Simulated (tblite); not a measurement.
C₂H₇B: frequency calculation

The run: frequency calculation of C₂H₇B. Method and program: GFN1-xTB, R-SCC (tblite 0.8.0).

The geometry was optimised with GFN1-xTB.

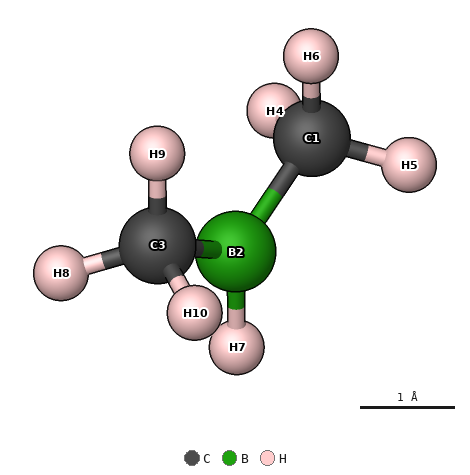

The input geometry (ball-and-stick view, seen at a tilt; atoms are numbered from 1 in the order of the input).

The input (calc.py):
```python
"""GFN1-xTB harmonic vibrations"""
import json
import numpy as np
from tblite.interface import Calculator
from tblite.interface import symbols_to_numbers
from ase.data import atomic_masses

symbols = list(map(str, np.loadtxt("molecule.xyz", skiprows=2, usecols=0, dtype=str, ndmin=1)))
numbers = np.array(symbols_to_numbers(symbols))
positions = np.loadtxt("molecule.xyz", skiprows=2, usecols=(1, 2, 3), ndmin=2) / 0.52917721

tb = Calculator("GFN1-xTB", numbers, positions, charge=0, uhf=0)
tb.set("verbosity", 0)
tb.set("accuracy", 0.01)
sp = tb.singlepoint()
h = 0.005  # bohr
n = positions.size
H, D = np.zeros((n, n)), np.zeros((n, 3))
for a in range(n):
    g, d = [], []
    for sign in (1, -1):
        x = positions.ravel().copy()
        x[a] += sign * h
        tb.update(x.reshape(-1, 3))
        y = tb.singlepoint()
        g.append(y.get('gradient').ravel())
        d.append(y.get('dipole'))
    H[a], D[a] = (g[0] - g[1]) / (2 * h), (d[0] - d[1]) / (2 * h)
mass = np.repeat(atomic_masses[numbers], 3)
H = (H + H.T) / 2 / np.sqrt(np.outer(mass, mass))
# project out translations and rotations
com = positions - atomic_masses[numbers] @ positions / atomic_masses[numbers].sum()
T = [np.tile(v, len(numbers)) for v in np.eye(3)] + [np.cross(com, v).ravel() for v in np.eye(3)]
U, sv, _ = np.linalg.svd((np.array(T) * np.sqrt(mass)).T)
Q = U[:, (sv > 1e-3 * sv.max()).sum():]
w, V = np.linalg.eigh(Q.T @ H @ Q)
freq = np.sign(w) * np.sqrt(np.abs(w)) * 5140.487
inten = (((Q @ V).T / np.sqrt(mass)) @ D) ** 2
inten = inten.sum(axis=1) * 974.88
print(f"E = {sp.get('energy'):.8f} Eh, max gradient {np.abs(sp.get('gradient')).max():.2e} Eh/bohr")
print("mode   frequency/cm^-1   IR/(km/mol)")
for i, (v, s) in enumerate(zip(freq, inten), 1):
    print(f"{i:4d} {v:14.2f} {s:14.3f}")
zpe = freq[freq > 0].sum() / 2 / 219474.63
print(f"imaginary modes: {(freq < -10).sum()}, zero-point energy {zpe:.6f} Eh = {zpe * 627.5095:.4f} kcal/mol")
out = {k: np.asarray(sp.get(k)).tolist() for k in ("energy", "gradient", "charges", "dipole", "orbital-energies", "orbital-occupations")}
out.update(symbols=symbols, positions=(positions * 0.529177210903).tolist(), frequencies=freq.tolist(), intensities=inten.tolist(), zpe=zpe)
json.dump(out, open("results.json", "w"))
```

File molecule.xyz:
```
10

C     -0.930798     0.829289    -0.584745
B      0.109445    -0.333215    -0.462327
C      0.889060    -0.644453     0.858242
H     -1.916006     0.412785    -0.807189
H     -0.682257     1.478461    -1.426487
H     -1.017946     1.443997     0.311241
H      0.316244    -1.015663    -1.420332
H      0.749259    -1.688124     1.146569
H      0.605271    -0.013230     1.700406
H      1.961028    -0.521048     0.687521
```

Machine: 1 thread of Intel Xeon @ 2.70GHz, 189 GiB of memory available, shared host.

Run as:
```bash
python calc.py
```

Log:
```
E = -9.40564147 Eh, max gradient 2.64e-05 Eh/bohr
mode   frequency/cm^-1   IR/(km/mol)
   1          21.71          0.182
   2          58.27          9.551
   3         327.03          0.121
   4         603.07          4.126
   5         685.45          0.002
   6         794.70          1.952
   7         802.16          1.259
   8         951.16        173.567
   9        1034.07          6.201
  10        1065.91         77.976
  11        1207.61        182.779
  12        1355.13          9.865
  13        1358.81        185.679
  14        1454.15          1.199
  15        1458.93          8.218
  16        1461.35         11.520
  17        1463.19          2.840
  18        2510.84        171.893
  19        3014.69          2.419
  20        3015.48          0.410
  21        3047.71          8.843
  22        3047.99          5.072
  23        3069.50          0.171
  24        3070.61         41.251
imaginary modes: 0, zero-point energy 0.084018 Eh = 52.7219 kcal/mol
```

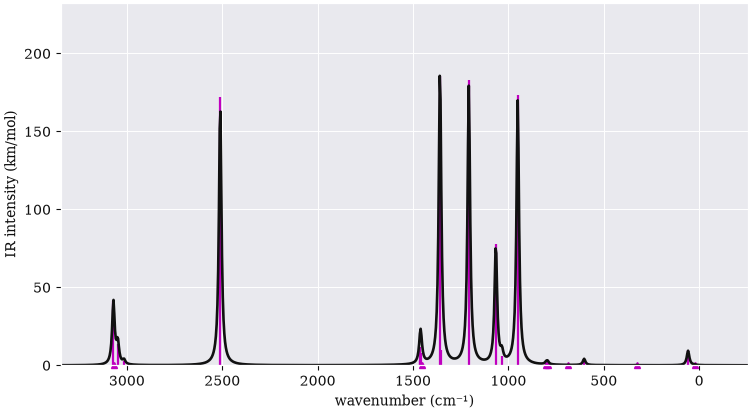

Harmonic infrared spectrum, unscaled: sticks (degenerate modes added up, dark ones marked on the axis) with a Lorentzian envelope of 16 cm⁻¹ full width, scaled to the tallest stick. 24 modes from 22 to 3071 cm⁻¹, none imaginary. The strongest line is at 1359 cm⁻¹ (186 km/mol).

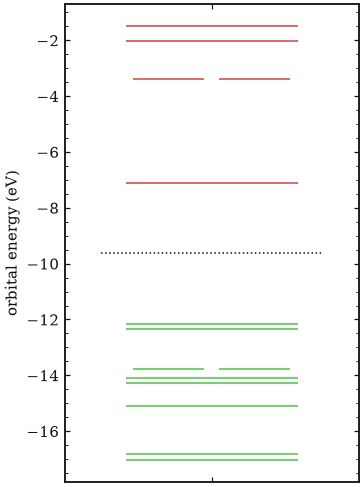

Orbital energies near the frontier; the dotted line parts filled from empty levels, and levels within 0.02 eV of each other stand side by side. Highest filled −12.15 eV, lowest empty −7.10 eV, 5.05 eV apart.

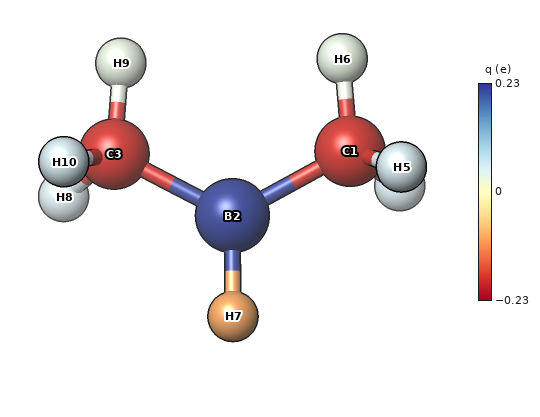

Mulliken charges, as the colour of each atom (ball-and-stick view, seen at a tilt; atoms are numbered from 1 in the order of the input). By element: C −0.19, B +0.22 and H −0.10 to +0.05 e.

Summary:

| quantity | value |
| --- | --- |
| outcome | converged |
| total energy | −9.405641 hartree |
| basis functions | 26 |
| largest force | 0.002 eV/Å |
| HOMO | −12.15 eV |
| LUMO | −7.10 eV |
| zero-point energy | 0.084018 hartree |
| dipole moment | 0.45 D |
| wavenumbers, lowest and highest | 22 and 3071 cm⁻¹ |
| peak memory | 0.067 GiB |

The tblite run behind this (10 atoms in its input) took 0.45 s (wall time) on one thread of Intel Xeon at 2.7 GHz. The machine was shared with other jobs, which can slow a run.
